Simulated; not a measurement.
## Run report: NbBr₃, single-point calculation (part 1 of 2)

The run: single-point calculation of NbBr₃ (8 atoms in the cell). Method and program: DFT PBE, scalar-relativistic, plane waves, PAW, spin-polarised.

The structure was built on a prototype by a generator; it need not be a known phase. It belongs to a series of runs on one base structure; here: atom 3 (Br) moved 0.2 A along z. Figures and captions count atoms from 1; the log counts them from 0 in places.

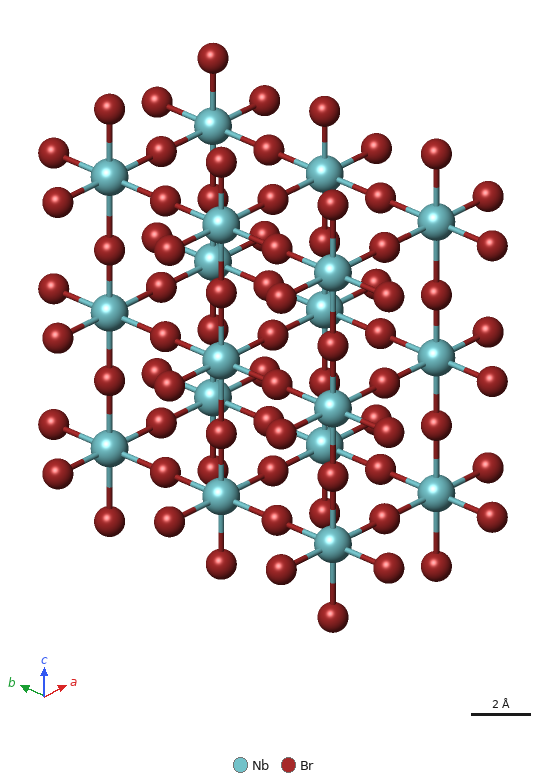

Figure 1. The input geometry (ball-and-stick view of the cell 2 times as large as that of the calculation, set on its symmetry axes, seen at an oblique angle; bonded neighbours outside the cell are drawn too). An atom can appear more than once, as a periodic image. Near neighbours in the periodic cell (some may lie outside the picture): Nb has 6 Br at 2.42 to 2.82 Å; Br has 2 Nb at 2.42 to 2.82 Å.

### Input file
```yaml
crystal:
  lattice:
    - [5.1966798028, 0.0, 0.0]
    - [0.0, 5.237357977, 5.2373579768]
    - [0.0, 1.0e-10, 10.4747159538]
  atoms:
    - { symbol: Nb, position: [0.0, 0.0, 0.0], spin: 1.15 }
    - { symbol: Br, position: [0.5, 0.0, 0.0] }
    - { symbol: Br, position: [0.0, 0.0, 0.2690935476] }
    - { symbol: Br, position: [0.0, 0.4999999022, 0.7500000489] }
    - { symbol: Nb, position: [0.0, 0.0, 0.5], spin: -1.15 }
    - { symbol: Br, position: [0.5, 0.0, 0.5] }
    - { symbol: Br, position: [0.0, 0.0, 0.7500000489] }
    - { symbol: Br, position: [0.0, 0.5000000978, 0.2499999511] }
basis:
  ecutwfc: 420
  ecutrho_ratio: 4
kpoints:
  mp_grid: { grid: [6, 6, 3] }
hamiltonian:
  xc: pbe
scf:
  occupations: { method: gaussian, width: 0.05 }
  lower_state_search: "off"
output:
  forces: true
  stress: true
  eigenvalues: true
  populations: true
  write_density: true
  write_potential: true
  elf: true
  volumetric_format: npy
magnetization:
  spin_polarized: true
checkpoint:
  read: start.run
  write: ck
  compress: false
  write_wavefunctions: false
  write_every: 100000
```

Run as:
```bash
dft run input.yaml --threads 2 --pin off --max-ram 2662MiB --backend cpu --events-out ev --progress --plain --runs-dir out
```

### The program's output
```
Warning: checkpoint.read: the run can stay near the saved state's solution: 1 site(s) moved relative to the saved geometry (max |Δs| = 1.909e-2 fractional); the SCF starts from the saved state under `checkpoint.density_extrapolation: transplant`, in force with no word given. A run without `checkpoint.read` takes nothing of the state. A lower free energy from it at the same positions (and U, V and field ramp, if any), with starting moments typed, shows a solution that this start missed, and an equal or higher one rules none out (checkpoint.read, Limitations, in the input reference)
Engine: dft, aarch64-unknown-linux-gnu
Pseudopotentials: kind: paw
Pseudopotential: Nb, paw, valence charge 13, recommended cutoff 420 eV (normal), Nb.paw
Pseudopotential: Br, paw, valence charge 7, recommended cutoff 420 eV (normal), Br.paw
Functional definition: PBE
  parameter kappa = 0.804
  parameter beta = 0.06672455060314922
  exchange = pbe_x(kappa = kappa, mu = beta*pi^2/3)
  correlation = pbe_c(beta = beta)
Crystal: 8 atoms, lattice volume = 285.089 Å³
Basis set: ecut = 420 eV, 5593 PW (Γ), exchange–correlation on 72×100×144 points (8 copies of the dense FFT grid, shifted against one another)
Bands: 44, of which v1, the nominal top of the filled ones, is band 34 counted from 1 (33 counted from 0)
Symmetry: 4 space group operations
Space group: Amm2 (ITA 38), of the structure as read, at distance tolerance 6.6e-5 Å
Magnetic group: BNS 38.187 (UNI 285), of the structure as read, at distance tolerance 6.6e-5 Å
k-points: 32 of 108 (time reversal used)
Non-local potential: Nb, projectors of the file, l = 0: 3, l = 1: 2, l = 2: 2, l = 3: 1
Non-local potential: Br, projectors of the file, l = 0: 2, l = 1: 2, l = 2: 2
PAW form: soft (Blöchl's): semilocal exchange-correlation on the pseudo side does not see the compensation charge
PAW one-centre angular grid: Nb, 590 points (default); XC on 64 Gauss nodes
PAW one-centre angular grid: Br, 110 points (default); XC on 64 Gauss nodes
Initial density: read from a saved state, or passed on in memory by an earlier SCF of this step, an earlier step, the calling program or the single point that the run made first, carried with its atoms to this geometry
Starting moments: Σ|m| = 2.3 μB on 2 of 8 sites; this step starts from the density that it was given
Initial wavefunctions: pseudopotential atomic-orbital guess
Functional: x = pbe(κ = 0.804, μ = 0.2195149727645171), c = pbe(β = 0.06672455060314922)
iter 1 solved again at ethr=1.57e-4 eV; its pass at ethr=3.10e-3 eV (dr2=1.07e-1 eV) is discarded
SCF iter   1: F=—  HF=-25808.268672 eV  |F-HF|=—  |Δ(HF+E_count)|=         —  Δρ=3.61e-3 (↑3.61e-3 ↓3.60e-3)  dr2=1.09e-1  dr2_m=1.43e-2  M=0.339 μB ∫|m|=3.262 μB  β_m=0.30  ethr=1.57e-4  ⟨swp⟩=2.0  Hψ=17142  notcnv=0
preconditioner: auto → none  [metal: Δε(μ)=0.006 eV  Ē_g=8.588 eV  σ=0.050 eV  W_gap=0.07  n_scr=46 (ndim 8)  ℏωp=15.9 eV  f_vac=0.213  D(μ)=14.37/eV (n_scr^D=136)]
SCF iter   2: F=—  HF=-25808.318803 eV  |F-HF|=—  |Δ(HF+E_count)|=   5.01e-2  Δρ=7.86e-3 (↑7.86e-3 ↓7.57e-3)  dr2=2.02e0  dr2_m=4.87e-2  M=-0.656 μB ∫|m|=3.315 μB  β_m=0.10  ethr=1.57e-4  ⟨swp⟩=2.4  Hψ=4653  notcnv=0  recentre
SCF iter   3: F=—  HF=-25808.277311 eV  |F-HF|=—  |Δ(HF+E_count)|=   4.15e-2  Δρ=6.33e-3 (↑6.28e-3 ↓6.33e-3)  dr2=6.80e-1  dr2_m=5.01e-2  M=0.750 μB ∫|m|=3.298 μB  β_m=0.03  ethr=1.57e-4  ⟨swp⟩=2.5  Hψ=4537  notcnv=0
SCF iter   4: F=—  HF=-25808.259890 eV  |F-HF|=—  |Δ(HF+E_count)|=   1.74e-2  Δρ=2.30e-3 (↑2.26e-3 ↓2.30e-3)  dr2=3.96e-2  dr2_m=4.69e-3  M=0.174 μB ∫|m|=3.267 μB  β_m=0.05  ethr=1.57e-4  ⟨swp⟩=1.2  Hψ=3247  notcnv=0  defer=4
SCF iter   5: F=—  HF=-25808.258491 eV  |F-HF|=—  |Δ(HF+E_count)|=   1.40e-3  Δρ=1.91e-3 (↑1.91e-3 ↓1.85e-3)  dr2=1.07e-2  dr2_m=4.73e-3  M=0.279 μB ∫|m|=3.270 μB  β_m=0.24  ethr=5.82e-5  ⟨swp⟩=2.0  Hψ=4072  notcnv=0  defer=4
SCF iter   6: F=—  HF=-25808.263918 eV  |F-HF|=—  |Δ(HF+E_count)|=   5.43e-3  Δρ=1.65e-3 (↑1.02e-3 ↓1.65e-3)  dr2=1.55e-2  dr2_m=2.43e-3  M=0.227 μB ∫|m|=3.276 μB  β_m=0.23  ethr=1.57e-5  ⟨swp⟩=2.3  Hψ=4259  notcnv=0  defer=4
SCF iter   7: F=—  HF=-25808.266055 eV  |F-HF|=—  |Δ(HF+E_count)|=   2.14e-3  Δρ=1.06e-3 (↑6.93e-4 ↓1.06e-3)  dr2=2.05e-3  dr2_m=1.40e-3  M=0.336 μB ∫|m|=3.279 μB  β_m=0.38  ethr=1.57e-5  ⟨swp⟩=1.3  Hψ=2722  notcnv=0  defer=4
SCF iter   8: F=—  HF=-25808.267498 eV  |F-HF|=—  |Δ(HF+E_count)|=   1.44e-3  Δρ=7.18e-4 (↑4.18e-4 ↓7.18e-4)  dr2=1.80e-3  dr2_m=5.80e-4  M=0.375 μB ∫|m|=3.282 μB  β_m=0.45  ethr=3.02e-6  ⟨swp⟩=2.0  Hψ=4711  notcnv=0  defer=4
SCF iter   9: F=—  HF=-25808.268103 eV  |F-HF|=—  |Δ(HF+E_count)|=   6.05e-4  Δρ=4.59e-4 (↑3.97e-4 ↓4.59e-4)  dr2=1.39e-3  dr2_m=2.73e-4  M=0.390 μB ∫|m|=3.285 μB  β_m=0.51  ethr=2.65e-6  ⟨swp⟩=2.0  Hψ=4543  notcnv=0  defer=4
SCF iter  10: F=—  HF=-25808.268245 eV  |F-HF|=—  |Δ(HF+E_count)|=   1.43e-4  Δρ=2.61e-4 (↑2.57e-4 ↓2.61e-4)  dr2=7.44e-4  dr2_m=9.62e-5  M=0.389 μB ∫|m|=3.286 μB  β_m=0.60  ethr=2.04e-6  ⟨swp⟩=2.3  Hψ=4627  notcnv=0  defer=4
SCF iter  11: F=—  HF=-25808.268299 eV  |F-HF|=—  |Δ(HF+E_count)|=   5.42e-5  Δρ=1.67e-4 (↑1.27e-4 ↓1.67e-4)  dr2=1.34e-4  dr2_m=3.52e-5  M=0.383 μB ∫|m|=3.285 μB  β_m=0.60  ethr=1.09e-6  ⟨swp⟩=1.7  Hψ=2787  notcnv=0  defer=4
SCF iter  12: F=—  HF=-25808.268356 eV  |F-HF|=—  |Δ(HF+E_count)|=   5.68e-5  Δρ=2.37e-4 (↑2.37e-4 ↓1.88e-4)  dr2=1.06e-3  dr2_m=5.14e-5  M=0.363 μB ∫|m|=3.285 μB  β_m=0.49  ethr=1.97e-7  ⟨swp⟩=2.0  Hψ=4763  notcnv=0  defer=4  recentre
SCF iter  13: F=—  HF=-25808.268321 eV  |F-HF|=—  |Δ(HF+E_count)|=   3.51e-5  Δρ=9.22e-5 (↑6.40e-5 ↓9.22e-5)  dr2=6.00e-5  dr2_m=1.03e-5  M=0.383 μB ∫|m|=3.285 μB  β_m=0.46  ethr=1.97e-7  ⟨swp⟩=2.0  Hψ=4600  notcnv=0  defer=4
SCF iter  14: F=—  HF=-25808.268037 eV  |F-HF|=—  |Δ(HF+E_count)|=   2.85e-4  Δρ=2.40e-5 (↑2.40e-5 ↓1.91e-5)  dr2=9.82e-7  dr2_m=1.01e-6  M=0.381 μB ∫|m|=3.284 μB  β_m=0.49  ethr=8.82e-8  ⟨swp⟩=2.0  Hψ=4772  notcnv=0  defer=78
SCF iter  15: F=—  HF=-25808.268038 eV  |F-HF|=—  |Δ(HF+E_count)|=   1.47e-6  Δρ=2.16e-5 (↑2.16e-5 ↓1.95e-5)  dr2=4.02e-6  dr2_m=7.46e-7  M=0.381 μB ∫|m|=3.284 μB  β_m=0.49  ethr=1.44e-9  ⟨swp⟩=2.0  Hψ=4807  notcnv=0  defer=83
SCF iter  16: F=—  HF=-25808.268039 eV  |F-HF|=—  |Δ(HF+E_count)|=   6.57e-7  Δρ=2.04e-5 (↑2.04e-5 ↓1.39e-5)  dr2=4.01e-6  dr2_m=4.87e-7  M=0.381 μB ∫|m|=3.284 μB  β_m=0.59  ethr=1.44e-9  ⟨swp⟩=2.0  Hψ=4773  notcnv=0  defer=86
SCF iter  17: F=—  HF=-25808.268039 eV  |F-HF|=—  |Δ(HF+E_count)|=   1.70e-7  Δρ=8.63e-6 (↑8.27e-6 ↓8.63e-6)  dr2=9.44e-7  dr2_m=1.15e-7  M=0.381 μB ∫|m|=3.284 μB  β_m=0.61  ethr=1.44e-9  ⟨swp⟩=2.0  Hψ=4556  notcnv=0  defer=86
SCF iter  18: F=—  HF=-25808.268039 eV  |F-HF|=—  |Δ(HF+E_count)|=   2.44e-8  Δρ=6.04e-6 (↑5.26e-6 ↓6.04e-6)  dr2=4.81e-7  dr2_m=5.06e-8  M=0.381 μB ∫|m|=3.284 μB  β_m=0.61  ethr=1.39e-9  ⟨swp⟩=2.6  Hψ=4554  notcnv=0  defer=86
SCF iter  19: F=-25808.268039 eV  HF=-25808.268039 eV  |F-HF|=8.63e-9  |Δ(HF+E_count)|=  2.11e-10  Δρ=1.31e-6 (↑1.31e-6 ↓1.18e-6)  dr2=1.36e-8  dr2_m=2.57e-9  M=0.381 μB ∫|m|=3.284 μB  ethr=1.47e-10  ⟨swp⟩=14.3  Hψ=19839  notcnv=0
WARN: the starting moments, 2.3 μB in size (2 sites), cancel, and the state that the SCF closed on does not: its net magnetisation is 3.9e-1 μB in size, over 0.1 of its absolute magnetisation of 3.2e0 μB. That can be the system's own (a ferrimagnet, charge order, parts that are not each other's image, a moment on a site that was given none, an odd count of electrons). If an antiferromagnet was meant, this may not be its state of lowest energy; this SCF does not show which is lower. To compare, run with the total held at zero (magnetization.initial_magnetization: 0 with magnetization.spin_locking.lock_magnetization: hard), from starting moments near the sizes expected that add up to zero. This SCF took its magnetisation from a saved state (the deck's checkpoint.read, a session's seed or a resume), or from the single point or search that the run made first, and not from the starting moments. Where the run's atoms have moved since that state, how it is taken is a key of its own (checkpoint.density_extrapolation: follow_atoms, where typed, takes the whole of its magnetisation to them with its atoms, but for some exceptions; the density_extrapolation keyword of a session's seed is the same key). To be rid of a resumed run's state, run its deck in a fresh run directory. To be rid of the state of a single point that the run made first, give starting moments in the input or, where a deck that gives them still makes one, type scf.lower_state_search: off. To try another start, run it without that state.
SCF 1 converged in 19 iterations: F = -25808.268039 eV  dr2 = 1.36e-8
  greatest PAW one-centre occupation: 0.998 electrons in one spin orbital (limit 2), on the Nb atom at site 4 (counted from 0), in its partial waves of l = 0
```

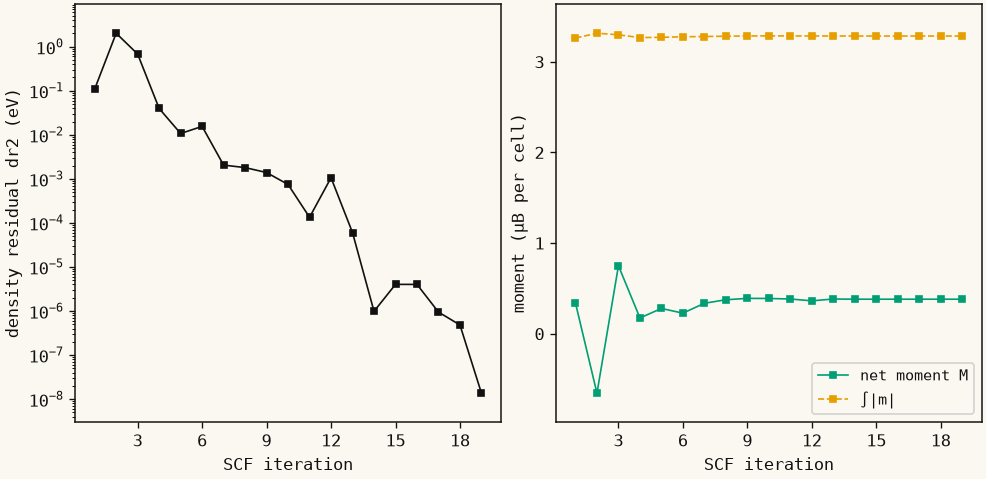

Figure 2. Convergence of the self-consistent field: density residual dr2 and magnetic moment against the SCF iteration. The residual falls unevenly and jumps up by a factor of two or more 3 times on the way down. The net moment goes from 0.3 to 0.4 μB per cell, with excursions between −0.7 and 0.8 on the way.

```
WARN: The input density's exchange-correlation potential varies sharply where the density is thin. Do not read a vacuum level from v_tot or v_xc, or from such a field of the output density. On a cell that repeats whose density bears no net charge and no dipole along the vacuum's axis use v_es (v_loc + v_h of the components); under efield.dipole_correction with no amplitude use v_es + v_field, which holds any external_charges[].barrier, or the levels of the report's work_function block, which leave it out; under a non-zero efield.amplitude the vacuum is tilted and has no level; on a cell that repeats and bears such a dipole with no correction it is tilted too, and efield.dipole_correction with no amplitude gives each side of its ramp a level where efield: is served; in a cell that repeats whose density bears a net charge (total_charge, or a fill off its count) it is curved and has none; of a slab under crystal.periodic whose density bears no net charge use v_es, which has a level on each side, short of where the two are joined; of another it falls or rises all the way out and has none; of a slab beside external_charges read slab_vacuum_level instead, which it has where they leave it neutral. The grid or the basis barely resolves most such structure, and the values can differ between equally converged runs; as a rule a tighter scf.convergence.dr2_threshold does not remove it. Where the density itself ripples (under the LDA too) a higher basis.ecutwfc lessens it. The files hold the spikes' plane waves up to the density's cutoff. Files: v_tot and the like, and their columns of v_z.tsv (output.write_potential); v_xc and the like, and their columns of v_comp_z.tsv (output.write_potential_components); where files of the output density stand in their place, no point of their own thin density is over the threshold below, and this is of outcome.potential() and, of a run that writes arrays (npy), the arrays of these names. Measured: with its Gaussian average of σ = 0.25 Å subtracted twice, the exchange-correlation potential is over 0.1 eV at 735 of the grid points where the equally averaged density (valence and model cores) is under 1e-3 e/Å³, and 1.62 eV at the most among them, at an averaged density of 5.5e-4 e/Å³. See output.write_potential in the manual, Limitations
SCF converged after 19 iterations
Magnetization: 0.3811 μB (34.1906 up, 33.8094 down)
Absolute magnetization: 3.2848 μB (∫|ρ↑−ρ↓|, with the PAW one-centre terms)
Spin contamination: 1.1881 ħ² per cell (⟨S²⟩ above its minimum at these occupations)
Per-site moments (μB) at R_I (Å): [(1.1615114252184657, 1.0718152093275), (-0.009299834410175085, 1.0718152093275), (-0.016897706045159163, 0.9977052940757268), (0.010026830077686934, 1.0802048714578232), (-0.8301775570838812, 0.9977052940757268), (0.007666825745667428, 1.0718152093275), (0.009583657603776882, 1.0802048714475105), (0.010026830077686937, 1.0802048714578234)]
Free energy (F): -25808.268039 eV
Harris-Foulkes:  -25808.268039 eV  (|F-HF|=8.63e-9)
Internal energy: -25808.255595 eV  (E = F + TS)
E sigma→0 (E₀):  -25808.261817 eV
Entropy (-TS):   -0.012444 eV (-1.556 meV/atom)
Fermi energy:    3.988637 eV
```

Run time: the PBE single point behind this (8 atoms in its input) took 64 s on 2 threads of Arm Neoverse V2, with a peak memory of 0.87 GiB. The host was shared with other jobs. The program was a development build.
